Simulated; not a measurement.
Nudged elastic band, with input and output: SiNH₅OF (part 2 of 2)

SiNH₅OF, multiplicity 2; UKS PBE0/def2-SVP. The run did not end well. It belongs to a series of runs on one base structure; here: band between the two ends.

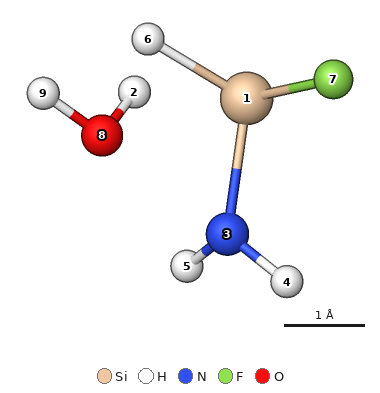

Fig. 1: The starting structure (ball-and-stick view, seen at a tilt; atoms are numbered from 1 in the order of the input).

## The last band as extended XYZ (Å, eV, eV/Å)
```
9
Properties=species:S:1:pos:R:3:forces:R:3 image=0 energy=-14196.51257
Si   -0.1976   -0.4909   -0.2523    0.0060   0.0025  -0.0002
H     0.2613   -0.8442    2.7767    0.0007   0.0093  -0.0041
N     1.4266    0.0761   -0.3729    0.0045  -0.0102  -0.0220
H     1.9907   -0.2213   -1.1622   -0.0064   0.0094   0.0154
H     1.9585    0.1561    0.4867   -0.0030  -0.0042  -0.0013
H    -1.1359    0.5887    0.2281   -0.0051   0.0027   0.0026
F    -0.6200   -0.7778   -1.8125    0.0048  -0.0006   0.0056
O     0.5857   -0.0273    2.3800   -0.0221   0.0132   0.0113
H    -0.0721    0.6333    2.6286    0.0206  -0.0222  -0.0072
9
Properties=species:S:1:pos:R:3:forces:R:3 image=1 energy=-14196.45471
Si   -0.1575   -0.3614   -0.1604   -0.0209  -0.0110  -0.0257
H     0.2692   -0.9075    2.3934    0.0505  -0.0307   0.0416
N     1.4724    0.0995   -0.4848   -0.0059   0.0032   0.0128
H     2.0151   -0.4475   -1.1455   -0.0164   0.0061   0.0106
H     2.0495    0.4678    0.2639   -0.0507  -0.0256   0.0537
H    -1.0098    0.8480    0.1144    0.0032  -0.0065   0.0131
F    -0.6833   -1.0081   -1.5702    0.0145   0.0114  -0.0557
O     0.5228    0.0111    2.5570    0.0000   0.0014  -0.0236
H    -0.2811    0.3909    2.9324    0.0258   0.0518  -0.0267
9
Properties=species:S:1:pos:R:3:forces:R:3 image=2 energy=-14196.33134
Si   -0.1197   -0.2399   -0.1363   -0.0185  -0.0082  -0.0587
H     0.2909   -0.6868    2.0757    0.0888  -0.1264   0.1216
N     1.5044    0.1081   -0.5903   -0.0073   0.0310  -0.0509
H     2.0525   -0.6016   -1.0663   -0.0136  -0.0100   0.0228
H     2.0937    0.7069   -0.0204   -0.0687   0.0004   0.0369
H    -0.9166    1.0271   -0.0337    0.0213   0.0126  -0.0206
F    -0.7341   -1.1589   -1.3371    0.0049   0.0084  -0.0970
O     0.4355   -0.0207    2.7716    0.0003  -0.0200   0.0187
H    -0.4093   -0.0411    3.2370   -0.0072   0.1121   0.0272
9
Properties=species:S:1:pos:R:3:forces:R:3 image=3 energy=-14196.22281
Si   -0.0648   -0.1138   -0.1213   -0.0051   0.0023  -0.0893
H     0.2289   -0.3589    2.0198    0.1318  -0.1173   0.1402
N     1.5393    0.1031   -0.6977   -0.0124   0.0326  -0.1268
H     2.1055   -0.6996   -0.9540   -0.0073  -0.0009   0.0391
H     2.1155    0.8755   -0.3784   -0.0533   0.0024   0.0033
H    -0.8291    1.1709   -0.2282    0.0261   0.0227  -0.0752
F    -0.7614   -1.2630   -1.0435   -0.0025   0.0094  -0.1003
O     0.2849   -0.0537    2.9483   -0.0209  -0.0038   0.0931
H    -0.4215   -0.5677    3.3552   -0.0563   0.0526   0.1158
9
Properties=species:S:1:pos:R:3:forces:R:3 image=4 energy=-14196.20666
Si    0.0260    0.0379   -0.0605   -0.0046  -0.0068  -0.0871
H     0.0390   -0.1120    2.0761    0.0486   0.0319   0.4916
N     1.5831    0.0880   -0.7711   -0.0100   0.0023  -0.1632
H     2.1698   -0.7370   -0.8347    0.0085   0.0111   0.0540
H     2.1254    0.9448   -0.7928   -0.0126  -0.0069  -0.0020
H    -0.7235    1.2824   -0.4289    0.0070   0.0121  -0.0985
F    -0.7426   -1.2890   -0.6135   -0.0024   0.0073  -0.1059
O     0.1001   -0.1540    3.0629   -0.0729  -0.1206  -0.0896
H    -0.3801   -0.9682    3.2627    0.0384   0.0695   0.0006
9
Properties=species:S:1:pos:R:3:forces:R:3 image=5 energy=-14196.29215
Si   -0.0647    0.1721   -0.0747    0.0006   0.0156  -0.0635
H     0.0586    0.0838    2.1471   -0.0410   0.1247   0.1921
N     1.5398    0.0764   -0.6708   -0.0084  -0.0204  -0.1015
H     2.1569   -0.6921   -0.4289   -0.0280   0.0207   0.0570
H     2.0609    0.9202   -0.8845   -0.0124   0.0027  -0.0076
H    -0.7800    1.2668   -0.8063    0.0180   0.0122  -0.1000
F    -0.7964   -1.2584   -0.3588    0.0220  -0.0072  -0.0212
O     0.3281   -0.3757    2.9668    0.0723  -0.1096   0.0255
H    -0.3060   -1.1003    3.0103   -0.0230  -0.0386   0.0192
9
Properties=species:S:1:pos:R:3:forces:R:3 image=6 energy=-14196.42548
Si   -0.1295    0.2814   -0.0812   -0.0035   0.0144  -0.0298
H     0.0452    0.2184    2.3207   -0.0019   0.0559   0.1477
N     1.5058    0.0738   -0.5528    0.0028  -0.0285  -0.0375
H     2.1305   -0.5322   -0.0305   -0.0346   0.0409   0.0717
H     2.0086    0.8240   -1.0140   -0.0207  -0.0035  -0.0158
H    -0.7846    1.1614   -1.1039    0.0262   0.0004  -0.0691
F    -0.8628   -1.1809   -0.0908    0.0048   0.0046   0.0366
O     0.4804   -0.5337    2.7539    0.0293  -0.0562  -0.0844
H    -0.1963   -1.2192    2.6989   -0.0023  -0.0281  -0.0195
9
Properties=species:S:1:pos:R:3:forces:R:3 image=7 energy=-14196.56977
Si   -0.1811    0.3652   -0.1062   -0.0020   0.0074  -0.0004
H     0.0619    0.1941    2.7029    0.0245  -0.0074   0.0560
N     1.4763    0.0916   -0.4473    0.0057  -0.0177   0.0112
H     2.0756   -0.3105    0.2657   -0.0181   0.0496   0.0584
H     1.9833    0.6765   -1.1016   -0.0250  -0.0247  -0.0137
H    -0.7690    1.0054   -1.3335    0.0248  -0.0147  -0.0267
F    -0.9393   -1.0806    0.1038   -0.0097   0.0153   0.0566
O     0.5830   -0.5956    2.5123   -0.0106  -0.0028  -0.0661
H    -0.0933   -1.2533    2.3040    0.0104  -0.0051  -0.0753
9
Properties=species:S:1:pos:R:3:forces:R:3 image=8 energy=-14196.63652
Si   -0.2485    0.4610   -0.1994    0.0002  -0.0049   0.0037
H     0.1657   -0.0514    2.9887   -0.0060  -0.0006   0.0003
N     1.4260    0.1463   -0.3305   -0.0038   0.0118  -0.0157
H     1.9535   -0.0340    0.5176    0.0139  -0.0018   0.0057
H     1.9832    0.4607   -1.1156   -0.0035  -0.0073   0.0106
H    -0.7368    0.7884   -1.5815   -0.0023   0.0028  -0.0041
F    -1.0461   -0.9144    0.2663   -0.0032  -0.0011  -0.0005
O     0.6825   -0.6031    2.3916    0.0129   0.0024  -0.0012
H     0.0178   -1.1606    1.9630   -0.0083  -0.0015   0.0012
```

This output came from the following input.

## Input
```yaml
crystal:
  periodic: [false, false, false]
  atoms:
    - { symbol: Si, position_ang: [-0.197608, -0.490892, -0.252279] }
    - { symbol: H, position_ang: [0.261346, -0.84416, 2.776689] }
    - { symbol: "N", position_ang: [1.426597, 0.07612, -0.372939] }
    - { symbol: H, position_ang: [1.990744, -0.22125, -1.162246] }
    - { symbol: H, position_ang: [1.958503, 0.156084, 0.486713] }
    - { symbol: H, position_ang: [-1.135887, 0.588719, 0.22813] }
    - { symbol: F, position_ang: [-0.619988, -0.777784, -1.812474] }
    - { symbol: O, position_ang: [0.585712, -0.027259, 2.380022] }
    - { symbol: H, position_ang: [-0.072119, 0.633322, 2.628583] }
magnetization:
  spin_polarized: true
  initial_magnetization: 1
basis:
  gaussian: { orbitals: def2-SVP }
hamiltonian:
  xc: pbe0
neb:
  order_check: false
  images: 7
  f_tol: 0.05
  max_iterations: 44
  optimiser: fire
  climbing: immediate
  final_atoms:
    - { symbol: Si, position_ang: [-0.24847798, 0.46102282, -0.19937697] }
    - { symbol: H, position_ang: [0.16571892, -0.05142438, 2.98868353] }
    - { symbol: "N", position_ang: [1.42602789, 0.14625979, -0.3305248] }
    - { symbol: H, position_ang: [1.95353496, -0.03397231, 0.5175695] }
    - { symbol: H, position_ang: [1.98317763, 0.46066634, -1.11558989] }
    - { symbol: H, position_ang: [-0.73682559, 0.78844812, -1.58146258] }
    - { symbol: F, position_ang: [-1.04615036, -0.91437937, 0.26627516] }
    - { symbol: O, position_ang: [0.68253527, -0.60307335, 2.39162285] }
    - { symbol: H, position_ang: [0.01775925, -1.16064767, 1.96300218] }
  initial_path:
    images:
      - { positions_ang: [[-0.197608, -0.490892, -0.252279], [0.261346, -0.84416, 2.776689], [1.426597, 0.07612, -0.372939], [1.990744, -0.22125, -1.162246], [1.958503, 0.156084, 0.486713], [-1.135887, 0.588719, 0.22813], [-0.619988, -0.777784, -1.812474], [0.585712, -0.027259, 2.380022], [-0.072119, 0.633322, 2.628583]] }
      - { positions_ang: [[-0.15404558, -0.36244739, -0.18274939], [0.20761658, -0.65213003, 2.51540387], [1.48658877, 0.07933044, -0.44147771], [2.03589382, -0.36791124, -1.09691351], [2.00533389, 0.37313608, 0.16876257], [-1.03915791, 0.74848873, 0.08059384], [-0.65818021, -0.89709491, -1.49646741], [0.46425666, -0.05840075, 2.54458182], [-0.15100602, 0.22992908, 2.80846491]] }
      - { positions_ang: [[-0.11048315, -0.23400278, -0.11321978], [0.15388717, -0.46010007, 2.25411874], [1.54658055, 0.08254089, -0.51001643], [2.08104364, -0.51457248, -1.03158102], [2.05216478, 0.59018815, -0.14918785], [-0.94242882, 0.90825845, -0.06694231], [-0.69637243, -1.01640582, -1.18046081], [0.34280131, -0.08954249, 2.70914163], [-0.22989304, -0.17346384, 2.98834683]] }
      - { positions_ang: [[-0.06692073, -0.10555817, -0.04369017], [0.10015775, -0.2680701, 1.99283362], [1.60657232, 0.08575133, -0.57855514], [2.12619345, -0.66123372, -0.96624853], [2.09899567, 0.80724023, -0.46713828], [-0.84569973, 1.06802818, -0.21447847], [-0.73456464, -1.13571673, -0.86445422], [0.22134597, -0.12068424, 2.87370145], [-0.30878006, -0.57685677, 3.16822874]] }
      - { positions_ang: [[-0.02335831, 0.02288644, 0.02583944], [0.04642834, -0.07604014, 1.73154849], [1.6665641, 0.08896177, -0.64709385], [2.17134327, -0.80789496, -0.90091604], [2.14582656, 1.0242923, -0.78508871], [-0.74897064, 1.22779791, -0.36201462], [-0.77275686, -1.25502764, -0.54844763], [0.09989062, -0.15182599, 3.03826127], [-0.38766708, -0.98024969, 3.34811065]] }
      - { positions_ang: [[-0.07963822, 0.13242053, -0.03046466], [0.07625098, -0.0698862, 2.04583225], [1.60643005, 0.10328628, -0.56795159], [2.1168912, -0.6144143, -0.54629466], [2.10516432, 0.88338581, -0.867714], [-0.74593438, 1.11796046, -0.66687661], [-0.84110523, -1.16986557, -0.34476693], [0.24555178, -0.26463783, 2.87660167], [-0.2863105, -1.02534918, 3.00183354]] }
      - { positions_ang: [[-0.13591814, 0.24195463, -0.08676876], [0.10607363, -0.06373226, 2.36011601], [1.54629599, 0.11761078, -0.48880933], [2.06243912, -0.42093364, -0.19167327], [2.06450209, 0.74247932, -0.9503393], [-0.74289811, 1.00812302, -0.9717386], [-0.90945361, -1.08470351, -0.14108623], [0.39121295, -0.37744967, 2.71494206], [-0.18495392, -1.07044868, 2.65555642]] }
      - { positions_ang: [[-0.19219806, 0.35148873, -0.14307286], [0.13589628, -0.05757832, 2.67439977], [1.48616194, 0.13193529, -0.40966706], [2.00798704, -0.22745297, 0.16294811], [2.02383986, 0.60157283, -1.03296459], [-0.73986185, 0.89828557, -1.27660059], [-0.97780198, -0.99954144, 0.06259446], [0.53687411, -0.49026151, 2.55328246], [-0.08359733, -1.11554818, 2.3092793]] }
      - { positions_ang: [[-0.24847798, 0.46102282, -0.19937697], [0.16571892, -0.05142438, 2.98868353], [1.42602789, 0.14625979, -0.3305248], [1.95353496, -0.03397231, 0.5175695], [1.98317763, 0.46066634, -1.11558989], [-0.73682559, 0.78844812, -1.58146258], [-1.04615036, -0.91437937, 0.26627516], [0.68253527, -0.60307335, 2.39162285], [0.01775925, -1.16064767, 1.96300218]] }
```

Launch command:
```bash
dft run input.yaml --threads 2 --pin off --max-ram 3072MiB --backend cpu --events-out ev --progress --plain --runs-dir out
```

## Outcome

| quantity | value |
| --- | --- |
| outcome | not converged |
| highest image above the start (band not converged) | 0.306 eV |
| highest image above the end | 0.430 eV |
| hardware | 2 threads of Arm Neoverse V2, 24 GiB of memory available, shared host |
| wall time | 11 min (CPU time 21 min) |
| peak memory | 0.22 GiB |

## Diagnosis

The run did not converge: “NEB band did not converge after 44 iterations: max|band force component| = 4.89e-1 eV/Å (threshold 5.0e-2); raise `neb.max_iterations` in a new run, which can start from the last band evaluated (`neb.initial_path`, with `crystal.atoms` and `neb.final_atoms` set to its first and last images), add images, or start from endpoints closer to local minima …” Its last values aren't those of a finished run.
